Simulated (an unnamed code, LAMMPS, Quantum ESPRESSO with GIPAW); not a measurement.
# From 17O NMR to local structure in Si6Al2H4O17

The model is a hydrous aluminosilicate glass of 29 atoms, Si6Al2H4O17, relaxed by DFT. Its 17O parameters were calculated by GIPAW (PBE, shifts against liquid water), field gradients by PAW.

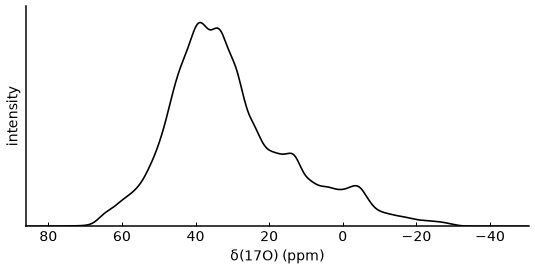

Simulated spectrum: 17O fast MAS, 23.5 T (135.7 MHz), central transition to second order, lines broadened by 4 ppm; rigid lattice, with dipolar and J couplings and satellite transitions left out. Well-separated maxima, weaker and overlapping ones left out (ppm: height): 38.9: 1.00.

| line | δ_iso (ppm) | span on the shift scale (ppm) | \|C_Q\| (MHz) | η_Q |
| --- | --- | --- | --- | --- |
| 1 | 67.3 | 39.1 | 5.59 | 0.48 |
| 2 | 59.1 | 46.8 | 5.97 | 0.38 |
| 3 | 52.7 | 33.5 | 4.26 | 0.97 |
| 4 | 52.6 | 53.3 | 5.91 | 0.27 |
| 5 | 52.2 | 58.1 | 5.57 | 0.35 |
| 6 | 48.2 | 45.5 | 4.34 | 0.67 |
| 7 | 46.7 | 63.0 | 6.07 | 0.16 |
| 8 | 45.5 | 44.8 | 6.02 | 0.41 |
| 9 | 44.7 | 73.5 | 6.37 | 0.07 |
| 10 | 41.9 | 36.7 | 3.97 | 0.48 |
| 11 | 37.0 | 36.4 | 7.12 | 0.68 |
| 12 | 36.2 | 56.6 | 3.92 | 0.28 |
| 13 | 36.1 | 48.1 | 4.54 | 0.27 |
| 14 | 34.8 | 33.4 | 7.51 | 0.60 |
| 15 | 27.3 | 67.9 | 5.44 | 0.09 |
| 16 | 22.2 | 45.4 | 7.50 | 0.96 |
| 17 | 20.6 | 46.9 | 7.44 | 0.61 |

Q: Sort the O atoms by their surroundings.

In the model: bridging Si-O-Si: lines 1, 2, 4, 5, 7, 8, 9; bridging Al-O-Si: lines 3, 6, 10, 12, 13, 15; bridging Al-OH-Si: lines 11, 14; Si-OH: lines 16, 17. Some classes lie closer than the error of the calculation, or overlap, so these parameters alone don't settle every line.

| atom | surroundings | mean bond (Å) | bridge angle (°) | δ_iso (ppm) |
| --- | --- | --- | --- | --- |
| O18 | bridging Si-O-Si | 1.656 | 128 | 67.3 |
| O26 | bridging Si-O-Si | 1.643 | 129 | 59.1 |
| O20 | bridging Al-O-Si | 1.728 | 128 | 52.7 |
| O19 | bridging Si-O-Si | 1.627 | 142 | 52.6 |
| O16 | bridging Si-O-Si | 1.635 | 136 | 52.2 |
| O24 | bridging Al-O-Si | 1.689 | 119 | 48.2 |
| O28 | bridging Si-O-Si | 1.622 | 147 | 46.7 |
| O27 | bridging Si-O-Si | 1.623 | 134 | 45.5 |
| O14 | bridging Si-O-Si | 1.626 | 153 | 44.7 |
| O21 | bridging Al-O-Si | 1.691 | 125 | 41.9 |
| O29 | bridging Al-OH-Si | 1.765 | 125 | 37.0 |
| O15 | bridging Al-O-Si | 1.646 | 137 | 36.2 |
| O17 | bridging Al-O-Si | 1.688 | 134 | 36.1 |
| O25 | bridging Al-OH-Si | 1.792 | 125 | 34.8 |
| O23 | bridging Al-O-Si | 1.648 | 167 | 27.3 |
| O13 | Si-OH | 1.678 | - | 22.2 |
| O22 | Si-OH | 1.627 | - | 20.6 |

Al-O-Si bridges have a mean P_Q of 4.6 MHz and Si-O-Si bridges 6.0 MHz, the drop that parts them in ¹⁷O MQMAS. Over the 7 sites of class bridging Si-O-Si, δ_iso falls with the mean bridging angle, by 0.66 ppm for each degree (correlation -0.75; few points, so a rough guide). The shares of structural units belong to this one small cell, cooled at 10 K/ps, and are not those of a real glass. The protons were placed by hand on the quenched network, so some sit on bridging oxygens, where a real glass might have hydrolysed the bridge. In tests on four oxide crystals this set-up gave field gradients 4 to 9 % above those of a second PAW code at oxygen, and 6 % below at Al in corundum. The k mesh (2×2×2, shifted) is coarse and was not converged for this cell. The reference line of 17O has a scatter of 5.0 ppm.

Wall times in the study that this comes from, which may hold more runs than are used here (PBE, Al2Si6H4O17, 29 atoms, k-mesh 2×2×2), on shared hosts:

| program | run | cutoff | hardware | wall time |
| --- | --- | --- | --- | --- |
| unnamed code | SCF and fields at the nuclei | 420 eV | 4 threads of Arm Neoverse V1 | 7.8 s |

Each time is that of one step. Some steps read the files of earlier runs, which need not all be listed here.

[Hosts, paths, dates, database ids (printed as entryN), source tags and the programs' standing remarks are cut or masked in the printed files.]

[Where a shifted k mesh is named, it is that of the shielding runs; field gradients and relaxations by the unnamed code can have run on the unshifted mesh.]

[This study's Quantum ESPRESSO runs used a patched development version (8.0dev).]
